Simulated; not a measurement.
## Run report: C2H6AlFO, molecular dynamics (part 1 of 5)

- system: C2H6AlFO
- method: UKS B3LYP/6-31G

One setting was made poor on purpose. It belongs to a series of runs on one base structure; here: dynamics from the start. Figures and captions count atoms from 1; the log counts them from 0 in places.

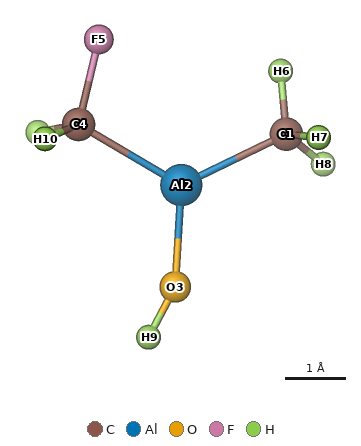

*The starting structure (ball-and-stick view, seen on its broad side; atoms are numbered from 1 in the order of the input). Sticks mark near contacts.*

### Input file
```yaml
crystal:
  periodic: [false, false, false]
  atoms:
    - { symbol: C, position_ang: [-1.068116, 1.393828, -0.547356] }
    - { symbol: Al, position_ang: [0.167121, -0.121557, -0.384655] }
    - { symbol: O, position_ang: [0.937621, -0.721579, -1.78831] }
    - { symbol: C, position_ang: [0.600261, -1.027792, 1.351814] }
    - { symbol: F, position_ang: [-0.110292, -0.303582, 2.410687] }
    - { symbol: H, position_ang: [-1.699252, 1.484496, 0.343109] }
    - { symbol: H, position_ang: [-0.514462, 2.334995, -0.664214] }
    - { symbol: H, position_ang: [-1.710845, 1.282293, -1.428435] }
    - { symbol: H, position_ang: [1.521789, -1.296052, -2.279875] }
    - { symbol: H, position_ang: [1.668278, -1.006945, 1.60677] }
    - { symbol: H, position_ang: [0.273397, -2.075104, 1.401065] }
magnetization:
  spin_polarized: true
basis:
  gaussian: { orbitals: "6-31G" }
hamiltonian:
  xc: b3lyp
md:
  timestep: 0.5
  n_steps: 142
  ensemble: nvt_langevin
  temperature: 1500.0
  initial_velocities: maxwell_boltzmann
  seed: 223582
  friction: 1.0
```

Hardware: 1 thread of AMD EPYC (Zen 3), 24 GiB of memory available, shared host.

Run as:
```bash
dft run input.yaml --threads 1 --pin off --max-ram 2048MiB --backend cpu --events-out ev --progress --plain --runs-dir out
```

### Log
```
Engine: dft, x86_64-unknown-linux-gnu
Functional definition: B3LYP
  parameter a0 = 0.2
  parameter ax = 0.72
  parameter ac = 0.81
  exchange = (1 - a0 - ax)*slater_x + ax*b88_x + a0*exact_x
  correlation = (1 - ac)*vwn_rpa_c + ac*lyp_c
815 factors; integrals over basis functions are off by at most 1.7e-4 eV
mean field evaluation 1: about -13520.8294 eV, gradient 5.2e1 eV
mean field evaluation 2: about -13498.1343 eV, gradient 8.8e1 eV
mean field evaluation 4: about -13531.9688 eV, gradient 3.5e0 eV
mean field evaluation 8: about -13532.0253 eV, gradient 8.3e-2 eV
mean field -13532.02535949 eV, -497.2927596251 hartree, gradient 7.5e-5 eV, S^2 0.000000; 0 other end points of the search recorded, 0 dependent functions left out
the calculation of the forces begins
reference -13532.02561475 eV, -497.2927690058 hartree; 24, 24 occupied and 37, 37 virtual orbitals, 815 factors
md step     0: t =     0.00 fs  T =  1363.6 K  F+E_penalty+E_count = -13532.02535949 eV  E_kin = 1.938900 eV  (26 SCF iters)
these checks for a lower state are left out or cut short: starts, cluster_reference, orbital_swaps, neighbouring_geometries, increment
815 factors; integrals over basis functions are off by at most 1.7e-4 eV
mean field evaluation 16: about -13531.9998 eV, gradient 1.2e-2 eV
mean field -13531.99369052 eV, -497.2915958120 hartree, gradient 7.4e-6 eV, S^2 0.000000; 0 other end points of the search recorded, 0 dependent functions left out
the calculation of the forces begins
reference -13531.99394613 eV, -497.2916052052 hartree; 24, 24 occupied and 37, 37 virtual orbitals, 815 factors
md step     1: t =     0.50 fs  T =  1001.4 K  F+E_penalty+E_count = -13531.99369052 eV  E_kin = 1.423853 eV  (28 SCF iters)
[... from here on the SCF iterations and repeated set-up lines of each step are left out, up to the last step ...]
md step     2: t =     1.00 fs  T =  1294.3 K  F+E_penalty+E_count = -13531.92386580 eV  E_kin = 1.840277 eV  (29 SCF iters)
md step     3: t =     1.50 fs  T =  1458.8 K  F+E_penalty+E_count = -13531.82186801 eV  E_kin = 2.074142 eV  (28 SCF iters)
md step     4: t =     2.00 fs  T =  1637.2 K  F+E_penalty+E_count = -13531.70244820 eV  E_kin = 2.327798 eV  (30 SCF iters)
md step     5: t =     2.50 fs  T =  1761.4 K  F+E_penalty+E_count = -13531.68252803 eV  E_kin = 2.504470 eV  (28 SCF iters)
md step     6: t =     3.00 fs  T =  1370.2 K  F+E_penalty+E_count = -13531.71075870 eV  E_kin = 1.948177 eV  (28 SCF iters)
md step     7: t =     3.50 fs  T =  1587.0 K  F+E_penalty+E_count = -13531.69182380 eV  E_kin = 2.256460 eV  (29 SCF iters)
md step     8: t =     4.00 fs  T =  1334.5 K  F+E_penalty+E_count = -13531.62282380 eV  E_kin = 1.897528 eV  (28 SCF iters)
md step     9: t =     4.50 fs  T =  1255.5 K  F+E_penalty+E_count = -13531.62265870 eV  E_kin = 1.785148 eV  (29 SCF iters)
md step    10: t =     5.00 fs  T =  1217.9 K  F+E_penalty+E_count = -13531.67378473 eV  E_kin = 1.731730 eV  (30 SCF iters)
md step    11: t =     5.50 fs  T =  1161.9 K  F+E_penalty+E_count = -13531.68198710 eV  E_kin = 1.652031 eV  (29 SCF iters)
md step    12: t =     6.00 fs  T =  1301.3 K  F+E_penalty+E_count = -13531.62570876 eV  E_kin = 1.850257 eV  (29 SCF iters)
md step    13: t =     6.50 fs  T =  2001.3 K  F+E_penalty+E_count = -13531.48961655 eV  E_kin = 2.845541 eV  (28 SCF iters)
md step    14: t =     7.00 fs  T =  1264.1 K  F+E_penalty+E_count = -13531.30507689 eV  E_kin = 1.797343 eV  (28 SCF iters)
md step    15: t =     7.50 fs  T =  1538.6 K  F+E_penalty+E_count = -13531.20680169 eV  E_kin = 2.187636 eV  (29 SCF iters)
md step    16: t =     8.00 fs  T =  2330.4 K  F+E_penalty+E_count = -13531.15697983 eV  E_kin = 3.313462 eV  (31 SCF iters)
md step    17: t =     8.50 fs  T =  1894.4 K  F+E_penalty+E_count = -13531.08025528 eV  E_kin = 2.693521 eV  (30 SCF iters)
md step    18: t =     9.00 fs  T =  1763.8 K  F+E_penalty+E_count = -13530.97466425 eV  E_kin = 2.507848 eV  (28 SCF iters)
md step    19: t =     9.50 fs  T =  2089.5 K  F+E_penalty+E_count = -13530.76121236 eV  E_kin = 2.970945 eV  (30 SCF iters)
md step    20: t =    10.00 fs  T =  1314.0 K  F+E_penalty+E_count = -13530.47575447 eV  E_kin = 1.868376 eV  (31 SCF iters)
md step    21: t =    10.50 fs  T =  1012.2 K  F+E_penalty+E_count = -13530.16271339 eV  E_kin = 1.439244 eV  (31 SCF iters)
md step    22: t =    11.00 fs  T =  1479.9 K  F+E_penalty+E_count = -13530.06703386 eV  E_kin = 2.104269 eV  (31 SCF iters)
md step    23: t =    11.50 fs  T =  1700.8 K  F+E_penalty+E_count = -13530.23854857 eV  E_kin = 2.418318 eV  (31 SCF iters)
md step    24: t =    12.00 fs  T =  1509.6 K  F+E_penalty+E_count = -13530.44493553 eV  E_kin = 2.146400 eV  (31 SCF iters)
md step    25: t =    12.50 fs  T =   935.7 K  F+E_penalty+E_count = -13530.50226280 eV  E_kin = 1.330488 eV  (31 SCF iters)
md step    26: t =    13.00 fs  T =  1592.0 K  F+E_penalty+E_count = -13530.38301060 eV  E_kin = 2.263611 eV  (32 SCF iters)
md step    27: t =    13.50 fs  T =  1319.4 K  F+E_penalty+E_count = -13530.33183163 eV  E_kin = 1.875935 eV  (31 SCF iters)
md step    28: t =    14.00 fs  T =  1229.8 K  F+E_penalty+E_count = -13530.38954625 eV  E_kin = 1.748596 eV  (32 SCF iters)
md step    29: t =    14.50 fs  T =  1463.3 K  F+E_penalty+E_count = -13530.61023429 eV  E_kin = 2.080637 eV  (31 SCF iters)
md step    30: t =    15.00 fs  T =  1224.3 K  F+E_penalty+E_count = -13530.80540375 eV  E_kin = 1.740762 eV  (31 SCF iters)
md step    31: t =    15.50 fs  T =  1402.6 K  F+E_penalty+E_count = -13530.85578931 eV  E_kin = 1.994308 eV  (31 SCF iters)
md step    32: t =    16.00 fs  T =  1465.7 K  F+E_penalty+E_count = -13530.87559252 eV  E_kin = 2.083992 eV  (32 SCF iters)
md step    33: t =    16.50 fs  T =  1079.9 K  F+E_penalty+E_count = -13530.80281089 eV  E_kin = 1.535431 eV  (31 SCF iters)
md step    34: t =    17.00 fs  T =  1254.4 K  F+E_penalty+E_count = -13530.72203447 eV  E_kin = 1.783612 eV  (31 SCF iters)
md step    35: t =    17.50 fs  T =  1241.2 K  F+E_penalty+E_count = -13530.65437947 eV  E_kin = 1.764773 eV  (31 SCF iters)
md step    36: t =    18.00 fs  T =  1243.9 K  F+E_penalty+E_count = -13530.57509881 eV  E_kin = 1.768645 eV  (30 SCF iters)
md step    37: t =    18.50 fs  T =  1122.6 K  F+E_penalty+E_count = -13530.52520656 eV  E_kin = 1.596244 eV  (31 SCF iters)
md step    38: t =    19.00 fs  T =  1423.6 K  F+E_penalty+E_count = -13530.56076485 eV  E_kin = 2.024184 eV  (32 SCF iters)
md step    39: t =    19.50 fs  T =  1885.3 K  F+E_penalty+E_count = -13530.67366032 eV  E_kin = 2.680585 eV  (31 SCF iters)
md step    40: t =    20.00 fs  T =  1423.7 K  F+E_penalty+E_count = -13530.81481572 eV  E_kin = 2.024346 eV  (31 SCF iters)
md step    41: t =    20.50 fs  T =  1214.9 K  F+E_penalty+E_count = -13530.92801350 eV  E_kin = 1.727355 eV  (31 SCF iters)
md step    42: t =    21.00 fs  T =  1677.0 K  F+E_penalty+E_count = -13531.02047728 eV  E_kin = 2.384396 eV  (32 SCF iters)
md step    43: t =    21.50 fs  T =  1662.8 K  F+E_penalty+E_count = -13531.13454710 eV  E_kin = 2.364309 eV  (31 SCF iters)
md step    44: t =    22.00 fs  T =  1530.2 K  F+E_penalty+E_count = -13531.19550607 eV  E_kin = 2.175753 eV  (31 SCF iters)
md step    45: t =    22.50 fs  T =  1321.8 K  F+E_penalty+E_count = -13531.26340765 eV  E_kin = 1.879417 eV  (31 SCF iters)
md step    46: t =    23.00 fs  T =  2057.1 K  F+E_penalty+E_count = -13531.24011969 eV  E_kin = 2.924975 eV  (31 SCF iters)
md step    47: t =    23.50 fs  T =  1637.0 K  F+E_penalty+E_count = -13531.17912370 eV  E_kin = 2.327558 eV  (31 SCF iters)
md step    48: t =    24.00 fs  T =  1262.5 K  F+E_penalty+E_count = -13531.12439170 eV  E_kin = 1.795120 eV  (31 SCF iters)
md step    49: t =    24.50 fs  T =  2175.0 K  F+E_penalty+E_count = -13531.16237560 eV  E_kin = 3.092616 eV  (31 SCF iters)
md step    50: t =    25.00 fs  T =  1591.3 K  F+E_penalty+E_count = -13531.23848761 eV  E_kin = 2.262654 eV  (31 SCF iters)
md step    51: t =    25.50 fs  T =   741.3 K  F+E_penalty+E_count = -13531.22368938 eV  E_kin = 1.054053 eV  (31 SCF iters)
md step    52: t =    26.00 fs  T =  1120.8 K  F+E_penalty+E_count = -13531.22134735 eV  E_kin = 1.593628 eV  (31 SCF iters)
md step    53: t =    26.50 fs  T =  1243.4 K  F+E_penalty+E_count = -13531.18785036 eV  E_kin = 1.767938 eV  (32 SCF iters)
md step    54: t =    27.00 fs  T =  1424.6 K  F+E_penalty+E_count = -13531.03093455 eV  E_kin = 2.025607 eV  (31 SCF iters)
md step    55: t =    27.50 fs  T =  1217.1 K  F+E_penalty+E_count = -13530.82289741 eV  E_kin = 1.730559 eV  (32 SCF iters)
md step    56: t =    28.00 fs  T =  1459.2 K  F+E_penalty+E_count = -13530.71849642 eV  E_kin = 2.074762 eV  (29 SCF iters)
md step    57: t =    28.50 fs  T =  1702.7 K  F+E_penalty+E_count = -13530.77337276 eV  E_kin = 2.420951 eV  (32 SCF iters)
md step    58: t =    29.00 fs  T =  2043.6 K  F+E_penalty+E_count = -13530.86326854 eV  E_kin = 2.905755 eV  (32 SCF iters)
md step    59: t =    29.50 fs  T =  1735.0 K  F+E_penalty+E_count = -13530.94176012 eV  E_kin = 2.466856 eV  (32 SCF iters)
md step    60: t =    30.00 fs  T =  1659.3 K  F+E_penalty+E_count = -13531.00957301 eV  E_kin = 2.359293 eV  (31 SCF iters)
md step    61: t =    30.50 fs  T =  1409.5 K  F+E_penalty+E_count = -13531.00256357 eV  E_kin = 2.004089 eV  (32 SCF iters)
md step    62: t =    31.00 fs  T =  1436.5 K  F+E_penalty+E_count = -13530.93088116 eV  E_kin = 2.042438 eV  (31 SCF iters)
md step    63: t =    31.50 fs  T =  1616.0 K  F+E_penalty+E_count = -13530.80843868 eV  E_kin = 2.297732 eV  (32 SCF iters)
md step    64: t =    32.00 fs  T =   912.5 K  F+E_penalty+E_count = -13530.69633110 eV  E_kin = 1.297434 eV  (32 SCF iters)
md step    65: t =    32.50 fs  T =   759.0 K  F+E_penalty+E_count = -13530.64371435 eV  E_kin = 1.079252 eV  (32 SCF iters)
md step    66: t =    33.00 fs  T =   676.8 K  F+E_penalty+E_count = -13530.62357807 eV  E_kin = 0.962293 eV  (31 SCF iters)
md step    67: t =    33.50 fs  T =  1126.7 K  F+E_penalty+E_count = -13530.62368262 eV  E_kin = 1.601958 eV  (31 SCF iters)
md step    68: t =    34.00 fs  T =  1277.4 K  F+E_penalty+E_count = -13530.64065024 eV  E_kin = 1.816299 eV  (33 SCF iters)
md step    69: t =    34.50 fs  T =   888.5 K  F+E_penalty+E_count = -13530.64203821 eV  E_kin = 1.263267 eV  (33 SCF iters)
md step    70: t =    35.00 fs  T =  1170.7 K  F+E_penalty+E_count = -13530.70247322 eV  E_kin = 1.664515 eV  (32 SCF iters)
md step    71: t =    35.50 fs  T =  1828.3 K  F+E_penalty+E_count = -13530.84237345 eV  E_kin = 2.599650 eV  (31 SCF iters)
md step    72: t =    36.00 fs  T =  2473.5 K  F+E_penalty+E_count = -13531.01805370 eV  E_kin = 3.516928 eV  (31 SCF iters)
md step    73: t =    36.50 fs  T =  1063.0 K  F+E_penalty+E_count = -13531.14821471 eV  E_kin = 1.511494 eV  (31 SCF iters)
md step    74: t =    37.00 fs  T =  1308.0 K  F+E_penalty+E_count = -13531.27110670 eV  E_kin = 1.859837 eV  (31 SCF iters)
md step    75: t =    37.50 fs  T =  1653.3 K  F+E_penalty+E_count = -13531.39832533 eV  E_kin = 2.350782 eV  (28 SCF iters)
md step    76: t =    38.00 fs  T =  1612.7 K  F+E_penalty+E_count = -13531.42529876 eV  E_kin = 2.292967 eV  (31 SCF iters)
md step    77: t =    38.50 fs  T =  1654.8 K  F+E_penalty+E_count = -13531.34897427 eV  E_kin = 2.352941 eV  (31 SCF iters)
md step    78: t =    39.00 fs  T =  1677.8 K  F+E_penalty+E_count = -13531.25250190 eV  E_kin = 2.385658 eV  (31 SCF iters)
md step    79: t =    39.50 fs  T =  1469.0 K  F+E_penalty+E_count = -13531.19691100 eV  E_kin = 2.088705 eV  (31 SCF iters)
md step    80: t =    40.00 fs  T =  1372.9 K  F+E_penalty+E_count = -13531.22653903 eV  E_kin = 1.952068 eV  (31 SCF iters)
md step    81: t =    40.50 fs  T =  1155.8 K  F+E_penalty+E_count = -13531.28662477 eV  E_kin = 1.643338 eV  (31 SCF iters)
md step    82: t =    41.00 fs  T =  1154.2 K  F+E_penalty+E_count = -13531.26770403 eV  E_kin = 1.641148 eV  (32 SCF iters)
md step    83: t =    41.50 fs  T =  2086.9 K  F+E_penalty+E_count = -13531.19499454 eV  E_kin = 2.967217 eV  (31 SCF iters)
md step    84: t =    42.00 fs  T =  1884.4 K  F+E_penalty+E_count = -13531.09013624 eV  E_kin = 2.679335 eV  (31 SCF iters)
md step    85: t =    42.50 fs  T =  1426.3 K  F+E_penalty+E_count = -13530.94876151 eV  E_kin = 2.027994 eV  (31 SCF iters)
md step    86: t =    43.00 fs  T =  1450.4 K  F+E_penalty+E_count = -13530.88993424 eV  E_kin = 2.062225 eV  (31 SCF iters)
md step    87: t =    43.50 fs  T =  1602.6 K  F+E_penalty+E_count = -13530.93239218 eV  E_kin = 2.278639 eV  (32 SCF iters)
md step    88: t =    44.00 fs  T =  1444.1 K  F+E_penalty+E_count = -13530.96007194 eV  E_kin = 2.053317 eV  (31 SCF iters)
md step    89: t =    44.50 fs  T =  1191.6 K  F+E_penalty+E_count = -13530.85121398 eV  E_kin = 1.694357 eV  (31 SCF iters)
md step    90: t =    45.00 fs  T =  1880.1 K  F+E_penalty+E_count = -13530.69419364 eV  E_kin = 2.673183 eV  (31 SCF iters)
md step    91: t =    45.50 fs  T =  2084.0 K  F+E_penalty+E_count = -13530.66543537 eV  E_kin = 2.963158 eV  (31 SCF iters)
md step    92: t =    46.00 fs  T =  1579.0 K  F+E_penalty+E_count = -13530.70964584 eV  E_kin = 2.245113 eV  (31 SCF iters)
md step    93: t =    46.50 fs  T =  2105.9 K  F+E_penalty+E_count = -13530.76054944 eV  E_kin = 2.994282 eV  (28 SCF iters)
md step    94: t =    47.00 fs  T =  1509.4 K  F+E_penalty+E_count = -13530.81532129 eV  E_kin = 2.146173 eV  (31 SCF iters)
md step    95: t =    47.50 fs  T =  1541.1 K  F+E_penalty+E_count = -13530.85815391 eV  E_kin = 2.191244 eV  (32 SCF iters)
md step    96: t =    48.00 fs  T =  1675.2 K  F+E_penalty+E_count = -13530.90967123 eV  E_kin = 2.381945 eV  (31 SCF iters)
md step    97: t =    48.50 fs  T =  1509.2 K  F+E_penalty+E_count = -13531.04911615 eV  E_kin = 2.145844 eV  (31 SCF iters)
md step    98: t =    49.00 fs  T =  1371.7 K  F+E_penalty+E_count = -13531.13782465 eV  E_kin = 1.950314 eV  (31 SCF iters)
md step    99: t =    49.50 fs  T =  1489.8 K  F+E_penalty+E_count = -13531.16008710 eV  E_kin = 2.118292 eV  (32 SCF iters)
md step   100: t =    50.00 fs  T =  1577.1 K  F+E_penalty+E_count = -13531.14308759 eV  E_kin = 2.242397 eV  (31 SCF iters)
md step   101: t =    50.50 fs  T =   965.0 K  F+E_penalty+E_count = -13531.10089710 eV  E_kin = 1.372059 eV  (32 SCF iters)
md step   102: t =    51.00 fs  T =  1664.3 K  F+E_penalty+E_count = -13531.08874092 eV  E_kin = 2.366424 eV  (32 SCF iters)
md step   103: t =    51.50 fs  T =  1540.8 K  F+E_penalty+E_count = -13531.10791029 eV  E_kin = 2.190775 eV  (31 SCF iters)
md step   104: t =    52.00 fs  T =  1659.2 K  F+E_penalty+E_count = -13531.13422299 eV  E_kin = 2.359085 eV  (31 SCF iters)
md step   105: t =    52.50 fs  T =  1504.0 K  F+E_penalty+E_count = -13531.16977061 eV  E_kin = 2.138478 eV  (31 SCF iters)
md step   106: t =    53.00 fs  T =  1238.7 K  F+E_penalty+E_count = -13531.22835318 eV  E_kin = 1.761212 eV  (31 SCF iters)
md step   107: t =    53.50 fs  T =  1572.5 K  F+E_penalty+E_count = -13531.23234512 eV  E_kin = 2.235874 eV  (31 SCF iters)
md step   108: t =    54.00 fs  T =  1296.5 K  F+E_penalty+E_count = -13531.18103882 eV  E_kin = 1.843490 eV  (31 SCF iters)
md step   109: t =    54.50 fs  T =  1327.9 K  F+E_penalty+E_count = -13531.11568849 eV  E_kin = 1.888068 eV  (31 SCF iters)
md step   110: t =    55.00 fs  T =  1739.0 K  F+E_penalty+E_count = -13531.03217112 eV  E_kin = 2.472544 eV  (31 SCF iters)
md step   111: t =    55.50 fs  T =  1643.6 K  F+E_penalty+E_count = -13530.91198184 eV  E_kin = 2.336906 eV  (28 SCF iters)
md step   112: t =    56.00 fs  T =  1210.9 K  F+E_penalty+E_count = -13530.84717746 eV  E_kin = 1.721701 eV  (31 SCF iters)
md step   113: t =    56.50 fs  T =  1634.2 K  F+E_penalty+E_count = -13530.80753448 eV  E_kin = 2.323584 eV  (31 SCF iters)
md step   114: t =    57.00 fs  T =  1625.9 K  F+E_penalty+E_count = -13530.72429560 eV  E_kin = 2.311854 eV  (32 SCF iters)
md step   115: t =    57.50 fs  T =  1753.2 K  F+E_penalty+E_count = -13530.69759658 eV  E_kin = 2.492744 eV  (31 SCF iters)
md step   116: t =    58.00 fs  T =   982.6 K  F+E_penalty+E_count = -13530.70193414 eV  E_kin = 1.397148 eV  (32 SCF iters)
md step   117: t =    58.50 fs  T =  1360.8 K  F+E_penalty+E_count = -13530.68030207 eV  E_kin = 1.934799 eV  (31 SCF iters)
md step   118: t =    59.00 fs  T =  1235.1 K  F+E_penalty+E_count = -13530.62463733 eV  E_kin = 1.756120 eV  (32 SCF iters)
md step   119: t =    59.50 fs  T =  1282.7 K  F+E_penalty+E_count = -13530.65053699 eV  E_kin = 1.823818 eV  (32 SCF iters)
md step   120: t =    60.00 fs  T =  1195.2 K  F+E_penalty+E_count = -13530.66525775 eV  E_kin = 1.699377 eV  (32 SCF iters)
md step   121: t =    60.50 fs  T =  1773.8 K  F+E_penalty+E_count = -13530.55538439 eV  E_kin = 2.522038 eV  (31 SCF iters)
md step   122: t =    61.00 fs  T =   928.5 K  F+E_penalty+E_count = -13530.48482328 eV  E_kin = 1.320159 eV  (32 SCF iters)
md step   123: t =    61.50 fs  T =  1022.1 K  F+E_penalty+E_count = -13530.55322196 eV  E_kin = 1.453296 eV  (31 SCF iters)
md step   124: t =    62.00 fs  T =   907.4 K  F+E_penalty+E_count = -13530.66402412 eV  E_kin = 1.290224 eV  (31 SCF iters)
md step   125: t =    62.50 fs  T =  1119.1 K  F+E_penalty+E_count = -13530.83601037 eV  E_kin = 1.591152 eV  (32 SCF iters)
md step   126: t =    63.00 fs  T =  1560.7 K  F+E_penalty+E_count = -13530.92145171 eV  E_kin = 2.219066 eV  (32 SCF iters)
md step   127: t =    63.50 fs  T =  1578.1 K  F+E_penalty+E_count = -13530.83112152 eV  E_kin = 2.243870 eV  (32 SCF iters)
md step   128: t =    64.00 fs  T =  1041.5 K  F+E_penalty+E_count = -13530.73997180 eV  E_kin = 1.480890 eV  (33 SCF iters)
md step   129: t =    64.50 fs  T =  1172.7 K  F+E_penalty+E_count = -13530.77346576 eV  E_kin = 1.667395 eV  (29 SCF iters)
md step   130: t =    65.00 fs  T =  1366.5 K  F+E_penalty+E_count = -13530.84122620 eV  E_kin = 1.943021 eV  (32 SCF iters)
md step   131: t =    65.50 fs  T =   841.8 K  F+E_penalty+E_count = -13530.85548967 eV  E_kin = 1.196953 eV  (32 SCF iters)
md step   132: t =    66.00 fs  T =  1515.4 K  F+E_penalty+E_count = -13530.83691757 eV  E_kin = 2.154672 eV  (32 SCF iters)
md step   133: t =    66.50 fs  T =  1629.9 K  F+E_penalty+E_count = -13530.74185769 eV  E_kin = 2.317467 eV  (31 SCF iters)
md step   134: t =    67.00 fs  T =  1651.7 K  F+E_penalty+E_count = -13530.60774703 eV  E_kin = 2.348551 eV  (32 SCF iters)
md step   135: t =    67.50 fs  T =  2104.4 K  F+E_penalty+E_count = -13530.47181006 eV  E_kin = 2.992193 eV  (32 SCF iters)
md step   136: t =    68.00 fs  T =  1215.6 K  F+E_penalty+E_count = -13530.44665066 eV  E_kin = 1.728455 eV  (33 SCF iters)
md step   137: t =    68.50 fs  T =  1981.9 K  F+E_penalty+E_count = -13530.53094584 eV  E_kin = 2.818019 eV  (33 SCF iters)
md step   138: t =    69.00 fs  T =  1625.4 K  F+E_penalty+E_count = -13530.63102585 eV  E_kin = 2.311057 eV  (33 SCF iters)
md step   139: t =    69.50 fs  T =  1748.7 K  F+E_penalty+E_count = -13530.69761225 eV  E_kin = 2.486372 eV  (33 SCF iters)
md step   140: t =    70.00 fs  T =  1686.6 K  F+E_penalty+E_count = -13530.67451777 eV  E_kin = 2.398076 eV  (33 SCF iters)
md step   141: t =    70.50 fs  T =  1522.1 K  F+E_penalty+E_count = -13530.66288615 eV  E_kin = 2.164155 eV  (32 SCF iters)
these checks for a lower state are left out or cut short: starts, cluster_reference, orbital_swaps, neighbouring_geometries, increment
815 factors; integrals over basis functions are off by at most 2.2e-4 eV
mean field evaluation 1120: about -13530.7222 eV, gradient 1.8e-4 eV
mean field -13530.72223219 eV, -497.2448705799 hartree, gradient 9.8e-6 eV, S^2 0.000000; 0 other end points of the search recorded, 0 dependent functions left out
the calculation of the forces begins
reference -13530.72249533 eV, -497.2448802501 hartree; 24, 24 occupied and 37, 37 virtual orbitals, 815 factors
815 factors; integrals over basis functions are off by at most 2.2e-4 eV
mean field -13530.72223219 eV, -497.2448705799 hartree, gradient 9.8e-6 eV, S^2 0.000000; 1 other end points of the search recorded, 0 dependent functions left out
the calculation of the forces begins
reference -13530.72249533 eV, -497.2448802501 hartree; 24, 24 occupied and 37, 37 virtual orbitals, 815 factors
md step   142: t =    71.00 fs  T =  1741.5 K  F+E_penalty+E_count = -13530.72223219 eV  E_kin = 2.476219 eV  (31 SCF iters)
```

The B3LYP/6-31G dynamics run behind this (11 atoms in its input) took 9.7 min of wall time on one thread of AMD EPYC 7B13 (Zen 3). The machine was shared with other jobs. The program was a development build.
